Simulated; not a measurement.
## Ta(100) / 5.0 Å vacuum / Ta(100): how fine must the k-mesh be?

A convergence test of the meshes for Ta(100) / 5.0 Å vacuum / Ta(100).

Main program and level: unnamed code; plane-wave DFT, PBE, PAW files; density and current solved under bias between two reservoirs (Landauer), atoms on ideal sites.

## Step 1: The structure

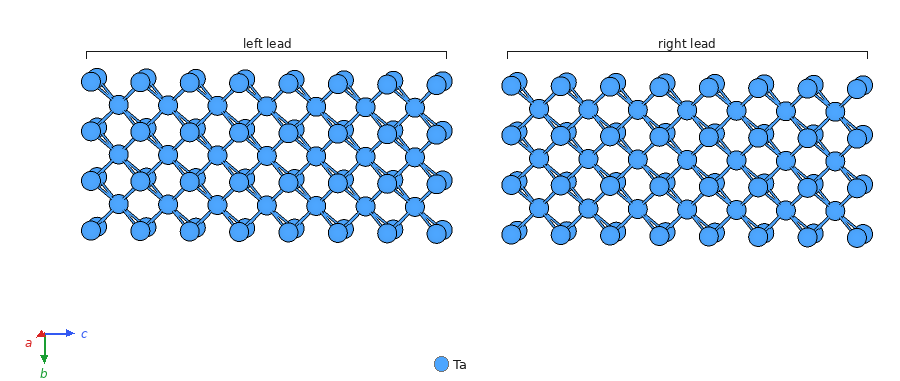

The starting structure, seen from the side, with the c axis across the page (tantalum blue). 1×3×1 cells are drawn. Some periodic images of atoms are drawn too.

The cell holds 30 atoms: 30 Ta. Cell: a = 3.303 Å, b = 3.303 Å, c = 65.236 Å, α = 90.0°, β = 90.0°, γ = 90.0°. It derives from Ta. Regions: left lead, 15 atoms (15 Ta); right lead, 15 atoms (15 Ta). Vacuum lies along c.

## Step 2: Transmission mesh of span 12 Å

This rung takes 4×4 points for the density and 4×4 for the transmission; the ladder names a rung by the width, 12 Å, that the transmission's count times the spacing of lattice rows has to reach. The coarsest rung comes first, to see how wrong a quick look can be.

Input file input.yaml:

```yaml
crystal:
  lattice:
    - [3.30256, 0.0, 0.0]
    - [0.0, 3.30256, 0.0]
    - [0.0, 0.0, 65.23584]
  atoms:
    - { symbol: Ta, position: [0.0, 0.0, 0.1073029795] }
    - { symbol: Ta, position: [0.5, 0.5, 0.1326154457] }
    - { symbol: Ta, position: [0.0, 0.0, 0.157927912] }
    - { symbol: Ta, position: [0.5, 0.5, 0.1832403783] }
    - { symbol: Ta, position: [0.0, 0.0, 0.2085528446] }
    - { symbol: Ta, position: [0.5, 0.5, 0.2338653108] }
    - { symbol: Ta, position: [0.0, 0.0, 0.2591777771] }
    - { symbol: Ta, position: [0.5, 0.5, 0.2844902434] }
    - { symbol: Ta, position: [0.0, 0.0, 0.3098027097] }
    - { symbol: Ta, position: [0.5, 0.5, 0.335115176] }
    - { symbol: Ta, position: [0.0, 0.0, 0.3604276422] }
    - { symbol: Ta, position: [0.5, 0.5, 0.3857401085] }
    - { symbol: Ta, position: [0.0, 0.0, 0.4110525748] }
    - { symbol: Ta, position: [0.5, 0.5, 0.4363650411] }
    - { symbol: Ta, position: [0.0, 0.0, 0.4616775073] }
    - { symbol: Ta, position: [0.0, 0.0, 0.5383224927] }
    - { symbol: Ta, position: [0.5, 0.5, 0.5636349589] }
    - { symbol: Ta, position: [0.0, 0.0, 0.5889474252] }
    - { symbol: Ta, position: [0.5, 0.5, 0.6142598915] }
    - { symbol: Ta, position: [0.0, 0.0, 0.6395723578] }
    - { symbol: Ta, position: [0.5, 0.5, 0.664884824] }
    - { symbol: Ta, position: [0.0, 0.0, 0.6901972903] }
    - { symbol: Ta, position: [0.5, 0.5, 0.7155097566] }
    - { symbol: Ta, position: [0.0, 0.0, 0.7408222229] }
    - { symbol: Ta, position: [0.5, 0.5, 0.7661346892] }
    - { symbol: Ta, position: [0.0, 0.0, 0.7914471554] }
    - { symbol: Ta, position: [0.5, 0.5, 0.8167596217] }
    - { symbol: Ta, position: [0.0, 0.0, 0.842072088] }
    - { symbol: Ta, position: [0.5, 0.5, 0.8673845543] }
    - { symbol: Ta, position: [0.0, 0.0, 0.8926970205] }
kpoints:
  mp_grid: { grid: [4, 4, 1] }
hamiltonian:
  xc: pbe
scf:
  occupations: { method: fermi_dirac, width: 0.1 }
  max_iter: 80
output:
  current_voltage:
    leads: [[6, 8], [21, 23]]
    bias: [0.5]
    kmesh: [4, 4]
    de: 0.036
    electrode_ends: [14, 15]
  write_potential: true
  write_density: true
  volumetric_format: npy
```

The run is started by

```console
> dft run input.yaml --threads 4 --pin off --max-ram 15360MiB --backend cpu --events-out ev --progress --plain --runs-dir out
```

Numbers of over 12 decimals in the logs are rounded to 6 here.

What it wrote:

```text
Engine: dft, aarch64-unknown-linux-gnu
Pseudopotentials: kind: paw
Pseudopotential: Ta, paw, valence charge 13, recommended cutoff 420 eV (normal), Ta.paw
Functional definition: PBE
  parameter kappa = 0.804
  parameter beta = 0.066725
  exchange = pbe_x(kappa = kappa, mu = beta*pi^2/3)
  correlation = pbe_c(beta = beta)
Crystal: 30 atoms, lattice volume = 711.521 Å³
Basis set: ecut = 420 eV, 14051 PW (Γ)
Bands: 234, of which v1, the nominal top of the filled ones, is band 195 counted from 1 (194 counted from 0)
Symmetry: 16 space group operations
Space group: P4/mmm (ITA 123), of the structure as read, at distance tolerance 8.9e-5 Å
k-points: 6 of 16
Non-local potential: Ta, projectors of the file, l = 0: 3, l = 1: 2, l = 2: 2, l = 3: 1
PAW form: soft (Blöchl's): semilocal exchange-correlation on the pseudo side does not see the compensation charge
PAW one-centre angular grid: Ta, 590 points (default); XC on 64 Gauss nodes
Initial density: superposition of atomic densities (neutral atoms: chi_scale 0, normalization atom), corrected by the library's trained network
Initial wavefunctions: pseudopotential atomic-orbital guess
Functional: x = pbe(κ = 0.804, μ = 0.219515), c = pbe(β = 0.066725)
SCF iter   1: F=—  HF=-297963.304671 eV  |F-HF|=—  |Δ(HF+E_count)|=         —  Δρ=1.33e-2  dr2=1.20e2  ethr=1.77e-3  ⟨swp⟩=11.8  Hψ=7481  notcnv=0  defer=19
preconditioner: auto → LDOS  [metal: Δε(μ)=0.044 eV  Ē_g=3.978 eV  σ=0.100 eV  W_gap=0.11  n_scr=182 (ndim 8)  ℏωp=17.0 eV  f_vac=0.190  D(μ)=26.11/eV (n_scr^D=200)  β→1.0]
SCF iter   2: F=—  HF=-297962.431992 eV  |F-HF|=—  |Δ(HF+E_count)|=   8.73e-1  Δρ=4.96e-3  dr2=4.95e0  ethr=1.77e-3  ⟨swp⟩=3.8  Hψ=2006  notcnv=0  defer=27
SCF iter   3: F=—  HF=-297962.358512 eV  |F-HF|=—  |Δ(HF+E_count)|=   7.35e-2  Δρ=1.35e-3  dr2=3.09e-1  ethr=1.27e-3  ⟨swp⟩=4.5  Hψ=2139  notcnv=0  defer=23
SCF iter   4: F=—  HF=-297962.355442 eV  |F-HF|=—  |Δ(HF+E_count)|=   3.07e-3  Δρ=3.01e-4  dr2=9.51e-3  ethr=7.92e-5  ⟨swp⟩=3.2  Hψ=1892  notcnv=0  defer=17
SCF iter   5: F=—  HF=-297962.355015 eV  |F-HF|=—  |Δ(HF+E_count)|=   4.27e-4  Δρ=1.33e-4  dr2=1.72e-3  ethr=2.44e-6  ⟨swp⟩=2.5  Hψ=1964  notcnv=0  defer=17
SCF iter   6: F=—  HF=-297962.355019 eV  |F-HF|=—  |Δ(HF+E_count)|=   4.26e-6  Δρ=3.93e-5  dr2=2.06e-4  ethr=4.41e-7  ⟨swp⟩=2.2  Hψ=1452  notcnv=0  defer=16
SCF iter   7: F=—  HF=-297962.355027 eV  |F-HF|=—  |Δ(HF+E_count)|=   7.57e-6  Δρ=1.05e-5  dr2=3.58e-6  ethr=5.29e-8  ⟨swp⟩=2.2  Hψ=1673  notcnv=0  defer=15
SCF iter   8: F=—  HF=-297962.355421 eV  |F-HF|=—  |Δ(HF+E_count)|=   3.94e-4  Δρ=4.73e-6  dr2=8.53e-7  ethr=9.17e-10  ⟨swp⟩=3.0  Hψ=2659  notcnv=0  defer=15
SCF iter   9: F=-297962.355421 eV  HF=-297962.355421 eV  |F-HF|=2.50e-8  |Δ(HF+E_count)|=   9.72e-9  Δρ=1.56e-6  dr2=6.02e-8  ethr=2.56e-11  ⟨swp⟩=15.2  Hψ=5928  notcnv=0
SCF 1 converged in 9 iterations: F = -297962.355421 eV  dr2 = 6.02e-8
  greatest PAW one-centre occupation: 1.000 electrons in one spin orbital (limit 2), on the Ta atom at site 22 (counted from 0), in its partial waves of l = 0
bias +0 V, iteration  1: dr2 4.63e-1 eV, mean Fermi level 13.3737 eV
bias +0 V, iteration  2: dr2 1.03e-2 eV, mean Fermi level 13.3743 eV
bias +0 V, iteration  3: dr2 2.55e-4 eV, mean Fermi level 13.3745 eV
bias +0 V, iteration  4: dr2 9.10e-6 eV, mean Fermi level 13.3747 eV
bias +0 V, iteration  5: dr2 1.49e-6 eV, mean Fermi level 13.3747 eV
bias +0 V, iteration  6: dr2 2.60e-7 eV, mean Fermi level 13.3747 eV
bias +0 V, iteration  7: dr2 1.68e-8 eV, mean Fermi level 13.3746 eV
bias +0.5 V, iteration  1: dr2 6.52e2 eV, mean Fermi level 13.4012 eV
bias +0.5 V, iteration  2: dr2 1.05e1 eV, mean Fermi level 13.3761 eV
bias +0.5 V, iteration  3: dr2 1.37e0 eV, mean Fermi level 13.3820 eV
bias +0.5 V, iteration  4: dr2 1.50e-2 eV, mean Fermi level 13.3784 eV
bias +0.5 V, iteration  5: dr2 4.31e-4 eV, mean Fermi level 13.3780 eV
bias +0.5 V, iteration  6: dr2 6.48e-5 eV, mean Fermi level 13.3773 eV
bias +0.5 V, iteration  7: dr2 1.01e-5 eV, mean Fermi level 13.3771 eV
bias +0.5 V, iteration  8: dr2 6.97e-7 eV, mean Fermi level 13.3770 eV
bias +0.5 V, iteration  9: dr2 2.92e-8 eV, mean Fermi level 13.3770 eV
transmission: 26 of 246 steps passed
transmission: 51 of 246 steps passed
[...]
transmission: 246 of 246 steps passed
WARN: The output density's exchange-correlation potential varies sharply where the density is thin. Do not read a vacuum level from v_tot or v_xc, or from such a field of the output density. On a cell that repeats whose density bears no net charge and no dipole along the vacuum's axis use v_es (v_loc + v_h of the components); under efield.dipole_correction with no amplitude use v_es + v_field, which holds any externa [...]
SCF converged after 9 iterations
Free energy (F): -297962.355421 eV
Harris-Foulkes:  -297962.355421 eV  (|F-HF|=2.50e-8)
Internal energy: -297961.376861 eV  (E = F + TS)
E sigma→0 (E₀):  -297961.866141 eV
Entropy (-TS):   -0.978560 eV (-32.619 meV/atom)
Fermi energy:    13.365683 eV
--- Per-component energies (eV) ---
  E_band       = -5195.460649
  E_kinetic    = 10953.862914
  E_local      = -411839.980905  (includes V_loc(G=0)·N_el)
  E_nonlocal   = 444.326810
  E_hartree    = 202368.263690
  E_xc         = -6541.481598
  E_vxc        = -6105.026669  (∫ρ·V_xc dr)
  E_paw        = -251896.454685  (= ΣΔE_a)
  E_vpaw       = -3385.275563  (= ΣTr[D̂ρ^β])
  E_aug_tail   = 0.004522  (compensation charges beyond the density's cutoff)
  E_ewald      = 158550.082391
  E_smearing   = -0.978560  (= −TS)
  E_closure    = 0.000000  (closes the sum)
  Σ components = -297962.355421   (vs F -297962.355421, Δ=0.00e0)
--- Band table (eV; the first three rows and the last of 6) ---
  k-point 0: bands = [... 191 lower, 14.1159, 14.1159, 14.1272, 14.1272, 14.1285, 14.1285, 14.1520, 14.1520, ... 35 higher]
  k-point 1: bands = [... 191 lower, 13.3614, 13.4768, 13.5275, 13.6920, 13.7307, 13.7317, 13.7330, 13.7816, ... 35 higher]
  k-point 2: bands = [... 191 lower, 13.6267, 13.7227, 13.7236, 13.7464, 13.7470, 13.8362, 13.9018, 13.9080, ... 35 higher]
  k-point 5: bands = [... 191 lower, 13.3430, 13.3528, 13.3528, 13.8496, 13.8496, 13.8613, 13.8613, 14.3611, ... 35 higher]
--- Current–voltage curve ---
  leads      : [6, 8] from 7.00 to 30.12 and [21, 23] from 35.12 to 58.24 Å, reservoirs outside 21.71 and 43.52
  electrodes : end at 30.12 and 35.12 Å
  density    : 359 bands, filled at a thermal energy of 1.000e-1 eV; current at 300 K
  bias (V)   current (A)   every other point   every other energy   edges, levels   drop (V)   electrons moved   misfit (meV)   iterations
        +0      0.0000e0            0.0000e0             0.0000e0        0.0000e0     +0.000            0.00e0           55.1   7
      +0.5     9.8067e-6           1.1593e-5            9.8072e-6      2.7449e-10     +0.418           7.31e-3           67.8   9
  At 0 V the conductance is 2.0289e-5 S, 1.8602e14 S/m².
```

The job ended after 4.3 min (4 threads of Arm Neoverse V2, shared host; peak memory 6 GiB; 17 min of CPU time).

In the SCF lines HF is the Harris–Foulkes energy and dr2 the Hartree energy of the density residual, in eV; the loop may stop once dr2 is under the threshold and the program's other checks hold. Hψ counts applications of the Hamiltonian.

The run finished; it serves as a test, and its numbers are not taken as the result.

## Step 3: Transmission mesh of span 25 Å

This rung takes 6×6 points for the density and 8×8 for the transmission; the ladder names a rung by the width, 25 Å, that the transmission's count times the spacing of lattice rows has to reach.

input.yaml: that of step 2 with these lines changed.

```diff
@@ -37,3 +37,3 @@
 kpoints:
-  mp_grid: { grid: [4, 4, 1] }
+  mp_grid: { grid: [6, 6, 1] }
 hamiltonian:
@@ -47,3 +47,3 @@
     bias: [0.5]
-    kmesh: [4, 4]
+    kmesh: [8, 8]
     de: 0.036
```

What it wrote:

```text
[...]
Crystal: 30 atoms, lattice volume = 711.521 Å³
Basis set: ecut = 420 eV, 14051 PW (Γ)
Bands: 234, of which v1, the nominal top of the filled ones, is band 195 counted from 1 (194 counted from 0)
Symmetry: 16 space group operations
[...]
k-points: 10 of 36
[...]
SCF iter   1: F=—  HF=-297961.690894 eV  |F-HF|=—  |Δ(HF+E_count)|=         —  Δρ=1.37e-2  dr2=1.35e2  ethr=1.77e-3  ⟨swp⟩=9.3  Hψ=11317  notcnv=0  defer=35
[...]
SCF iter   9: F=-297960.693082 eV  HF=-297960.693082 eV  |F-HF|=1.43e-8  |Δ(HF+E_count)|=   3.22e-8  Δρ=1.04e-6  dr2=2.71e-8  ethr=2.56e-11  ⟨swp⟩=24.0  Hψ=8322  notcnv=0
SCF 1 converged in 9 iterations: F = -297960.693082 eV  dr2 = 2.71e-8
[...]
bias +0 V, iteration  1: dr2 3.81e-1 eV, mean Fermi level 13.3916 eV
bias +0 V, iteration  2: dr2 3.42e-3 eV, mean Fermi level 13.3903 eV
bias +0 V, iteration  3: dr2 4.47e-4 eV, mean Fermi level 13.3913 eV
bias +0 V, iteration  4: dr2 2.24e-5 eV, mean Fermi level 13.3914 eV
bias +0 V, iteration  5: dr2 1.86e-6 eV, mean Fermi level 13.3914 eV
bias +0 V, iteration  6: dr2 1.90e-7 eV, mean Fermi level 13.3914 eV
bias +0 V, iteration  7: dr2 5.53e-9 eV, mean Fermi level 13.3914 eV
bias +0.5 V, iteration  1: dr2 1.29e3 eV, mean Fermi level 13.4237 eV
bias +0.5 V, iteration  2: dr2 1.14e2 eV, mean Fermi level 13.3902 eV
bias +0.5 V, iteration  3: dr2 7.62e-1 eV, mean Fermi level 13.3907 eV
bias +0.5 V, iteration  4: dr2 1.63e-2 eV, mean Fermi level 13.3892 eV
bias +0.5 V, iteration  5: dr2 4.33e-4 eV, mean Fermi level 13.3889 eV
bias +0.5 V, iteration  6: dr2 1.85e-4 eV, mean Fermi level 13.3887 eV
bias +0.5 V, iteration  7: dr2 1.37e-5 eV, mean Fermi level 13.3885 eV
bias +0.5 V, iteration  8: dr2 5.16e-7 eV, mean Fermi level 13.3885 eV
bias +0.5 V, iteration  9: dr2 1.95e-7 eV, mean Fermi level 13.3885 eV
bias +0.5 V, iteration 10: dr2 2.02e-8 eV, mean Fermi level 13.3885 eV
transmission: 67 of 615 steps passed
transmission: 123 of 615 steps passed
[...]
transmission: 615 of 615 steps passed
[...]
SCF converged after 9 iterations
Free energy (F): -297960.693082 eV
[...]
Internal energy: -297959.387522 eV  (E = F + TS)
E sigma→0 (E₀):  -297960.040302 eV
Entropy (-TS):   -1.305560 eV (-43.519 meV/atom)
Fermi energy:    13.385091 eV
[...]
--- Band table (eV; the first three rows and the last of 10) ---
  k-point 0: bands = [... 191 lower, 14.1188, 14.1188, 14.1337, 14.1337, 14.1348, 14.1348, 14.1502, 14.1502, ... 35 higher]
  k-point 1: bands = [... 191 lower, 13.7283, 13.7297, 13.7305, 13.8300, 13.8571, 13.9905, 14.0021, 14.0674, ... 35 higher]
  k-point 2: bands = [... 191 lower, 13.4242, 13.4937, 13.4940, 13.5812, 13.6022, 13.6345, 13.6356, 13.6589, ... 35 higher]
  k-point 9: bands = [... 191 lower, 13.3384, 13.3479, 13.3479, 13.8482, 13.8482, 13.8596, 13.8596, 14.3587, ... 35 higher]
--- Current–voltage curve ---
[...]
electrodes : end at 30.12 and 35.12 Å
  density    : 352 bands, filled at a thermal energy of 1.000e-1 eV; current at 300 K
[...]
+0.5     7.1956e-6           9.8680e-6            7.2023e-6       3.5508e-7     +0.469           6.23e-3           84.0   10
  At 0 V the conductance is 1.6358e-5 S, 1.4998e14 S/m².
```

Elapsed: 7.7 min, on 4 threads; peak memory 6.7 GiB; 29 min of CPU time.

The run finished; it serves as a test, and its numbers are not taken as the result.

## Step 4: Transmission mesh of span 50 Å

This rung takes 6×6 points for the density and 16×16 for the transmission; the ladder names a rung by the width, 50 Å, that the transmission's count times the spacing of lattice rows has to reach.

input.yaml: that of step 3 with these lines changed.

```diff
@@ -47,3 +47,3 @@
     bias: [0.5]
-    kmesh: [8, 8]
+    kmesh: [16, 16]
     de: 0.036
```

What it wrote:

```text
[...]
Crystal: 30 atoms, lattice volume = 711.521 Å³
Basis set: ecut = 420 eV, 14051 PW (Γ)
Bands: 234, of which v1, the nominal top of the filled ones, is band 195 counted from 1 (194 counted from 0)
Symmetry: 16 space group operations
[...]
k-points: 10 of 36
[...]
SCF iter   1: F=—  HF=-297961.690894 eV  |F-HF|=—  |Δ(HF+E_count)|=         —  Δρ=1.37e-2  dr2=1.35e2  ethr=1.77e-3  ⟨swp⟩=9.3  Hψ=11317  notcnv=0  defer=35
[...]
SCF iter   9: F=-297960.693082 eV  HF=-297960.693082 eV  |F-HF|=1.43e-8  |Δ(HF+E_count)|=   3.22e-8  Δρ=1.04e-6  dr2=2.71e-8  ethr=2.56e-11  ⟨swp⟩=24.0  Hψ=8322  notcnv=0
SCF 1 converged in 9 iterations: F = -297960.693082 eV  dr2 = 2.71e-8
[...]
bias +0 V, iteration  1: dr2 3.81e-1 eV, mean Fermi level 13.3916 eV
bias +0 V, iteration  2: dr2 3.42e-3 eV, mean Fermi level 13.3903 eV
bias +0 V, iteration  3: dr2 4.47e-4 eV, mean Fermi level 13.3913 eV
bias +0 V, iteration  4: dr2 2.24e-5 eV, mean Fermi level 13.3914 eV
bias +0 V, iteration  5: dr2 1.86e-6 eV, mean Fermi level 13.3914 eV
bias +0 V, iteration  6: dr2 1.90e-7 eV, mean Fermi level 13.3914 eV
bias +0 V, iteration  7: dr2 5.53e-9 eV, mean Fermi level 13.3914 eV
bias +0.5 V, iteration  1: dr2 1.29e3 eV, mean Fermi level 13.4237 eV
bias +0.5 V, iteration  2: dr2 1.14e2 eV, mean Fermi level 13.3902 eV
bias +0.5 V, iteration  3: dr2 7.62e-1 eV, mean Fermi level 13.3907 eV
bias +0.5 V, iteration  4: dr2 1.63e-2 eV, mean Fermi level 13.3892 eV
bias +0.5 V, iteration  5: dr2 4.33e-4 eV, mean Fermi level 13.3889 eV
bias +0.5 V, iteration  6: dr2 1.85e-4 eV, mean Fermi level 13.3887 eV
bias +0.5 V, iteration  7: dr2 1.37e-5 eV, mean Fermi level 13.3885 eV
bias +0.5 V, iteration  8: dr2 5.16e-7 eV, mean Fermi level 13.3885 eV
bias +0.5 V, iteration  9: dr2 1.95e-7 eV, mean Fermi level 13.3885 eV
bias +0.5 V, iteration 10: dr2 2.02e-8 eV, mean Fermi level 13.3885 eV
transmission: 190 of 1845 steps passed
transmission: 369 of 1845 steps passed
[...]
transmission: 1845 of 1845 steps passed
[...]
SCF converged after 9 iterations
Free energy (F): -297960.693082 eV
[...]
Internal energy: -297959.387522 eV  (E = F + TS)
E sigma→0 (E₀):  -297960.040302 eV
Entropy (-TS):   -1.305560 eV (-43.519 meV/atom)
Fermi energy:    13.385091 eV
[...]
--- Band table (eV; the first three rows and the last of 10) ---
  k-point 0: bands = [... 191 lower, 14.1188, 14.1188, 14.1337, 14.1337, 14.1348, 14.1348, 14.1502, 14.1502, ... 35 higher]
  k-point 1: bands = [... 191 lower, 13.7283, 13.7297, 13.7305, 13.8300, 13.8571, 13.9905, 14.0021, 14.0674, ... 35 higher]
  k-point 2: bands = [... 191 lower, 13.4242, 13.4937, 13.4940, 13.5812, 13.6022, 13.6345, 13.6356, 13.6589, ... 35 higher]
  k-point 9: bands = [... 191 lower, 13.3384, 13.3479, 13.3479, 13.8482, 13.8482, 13.8596, 13.8596, 14.3587, ... 35 higher]
--- Current–voltage curve ---
[...]
electrodes : end at 30.12 and 35.12 Å
  density    : 352 bands, filled at a thermal energy of 1.000e-1 eV; current at 300 K
[...]
At 0 V the conductance is 1.6970e-5 S, 1.5559e14 S/m².
```

It took 11 min on 4 threads; peak memory 6.7 GiB.

This step gave:

```
free energy                               : -297960.6931 eV
energy at zero smearing                   : -297960.0403 eV
Fermi energy                              : 13.39 eV
conductance at 0 V                        : 1.56e14 S/m²
conductance at 0 V per cell               : 0.2190 G₀
current at 0.5 V                          : 6.93e-6 A
voltage drop at 0.5 V                     : 0.4686 V
cell area                                 : 10.91 Å²
I/V at the lowest positive bias, per cell : 0.1789 G₀
```

Cell area 10.907 Å². Current through one cell, I against bias:

| bias (V) | current through one cell, I (μA) |
| --- | --- |
| 0.000 | 0 |
| 0.500 | 6.93 |

Curves for up to five of the biases; the window between the two Fermi levels is ±V/2. The transmission per spin, zone mean by energy, zero at the mean Fermi level; read off at these points:

| energy (eV) | 0 V | 0.5 V |
| --- | --- | --- |
| -0.540 | - | 0.0960 |
| -0.468 | - | 0.115 |
| -0.396 | - | 0.114 |
| -0.360 | - | 0.135 |
| -0.288 | 0.119 | 0.103 |
| -0.216 | 0.153 | 0.107 |
| -0.144 | 0.176 | 0.111 |
| -0.108 | 0.181 | 0.118 |
| -0.036 | 0.220 | 0.151 |
| 0.000 | 0.218 | 0.167 |
| 0.036 | 0.230 | 0.189 |
| 0.108 | 0.247 | 0.229 |
| 0.144 | 0.260 | 0.276 |
| 0.216 | 0.322 | 0.284 |
| 0.252 | 0.322 | 0.293 |
| 0.288 | 0.308 | 0.284 |
| 0.360 | - | 0.247 |
| 0.396 | - | 0.206 |
| 0.468 | - | 0.159 |
| 0.540 | - | 0.158 |

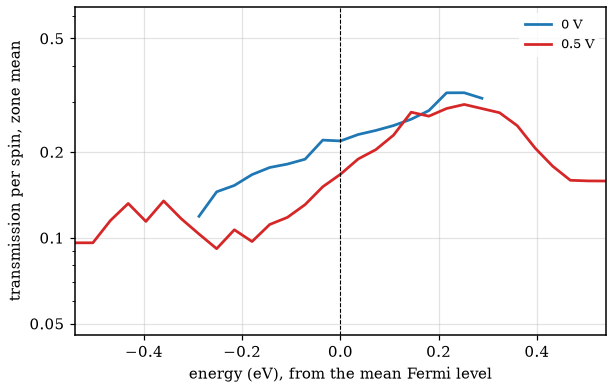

Transmission per spin, zone mean, plotted against energy.

The open channels of the leads at 0 V, zone mean by energy, zero at the Fermi level:

| energy (eV) | channels left | channels right |
| --- | --- | --- |
| -0.288 | 3.20 | 3.20 |
| -0.252 | 3.07 | 3.07 |
| -0.216 | 2.90 | 2.90 |
| -0.180 | 2.90 | 2.90 |
| -0.144 | 2.78 | 2.78 |
| -0.108 | 2.75 | 2.75 |
| -0.072 | 2.64 | 2.64 |
| -0.036 | 2.57 | 2.57 |
| 0.000 | 2.62 | 2.62 |
| 0.036 | 2.59 | 2.59 |
| 0.072 | 2.46 | 2.46 |
| 0.108 | 2.37 | 2.37 |
| 0.144 | 2.26 | 2.26 |
| 0.180 | 2.07 | 2.07 |
| 0.216 | 2.01 | 2.01 |
| 0.252 | 2.00 | 2.00 |
| 0.288 | 1.93 | 1.93 |

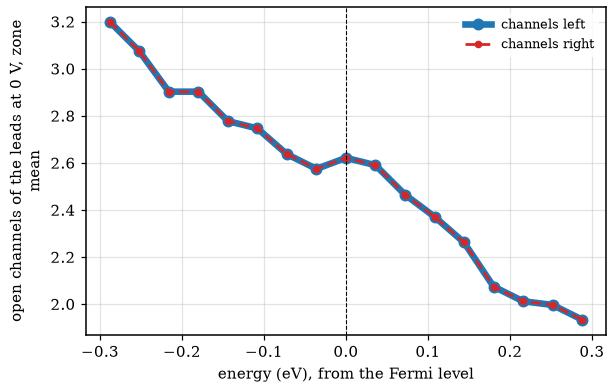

Open channels of the leads at 0 V, zone mean, plotted against energy.

The Hartree potential energy less that at 0 V, planar mean, 0.5 V by z:

| z (Å) | Hartree potential energy less that at 0 V, planar mean, 0.5 V (eV) |
| --- | --- |
| 0 | -0.00371 |
| 5 | 0.243 |
| 10 | 0.247 |
| 15 | 0.245 |
| 20 | 0.234 |
| 25 | 0.236 |
| 30 | 0.202 |
| 35 | -0.183 |
| 40 | -0.250 |
| 45 | -0.245 |
| 50 | -0.252 |
| 55 | -0.254 |
| 60 | -0.255 |
| 65 | -0.0163 |

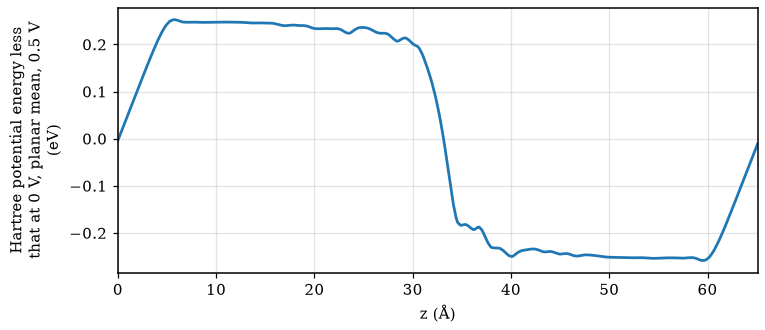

Hartree potential energy less that at 0 V, planar mean, 0.5 V against z.

The biased cycles converged, and the potential of a lead differs from one period to the next by at most 84 meV, more than the few hundredths of an eV wanted.

[end of part 1 of 2]

[Logs are printed without paths, hosts, clocks, repeated set-up lines and the standing remarks that a program may print on its own settings, such as how far it seeks lower states.]

[Hosts, paths, dates, database ids (printed as entryN), source tags and the programs' standing remarks are cut or masked in the printed files.]
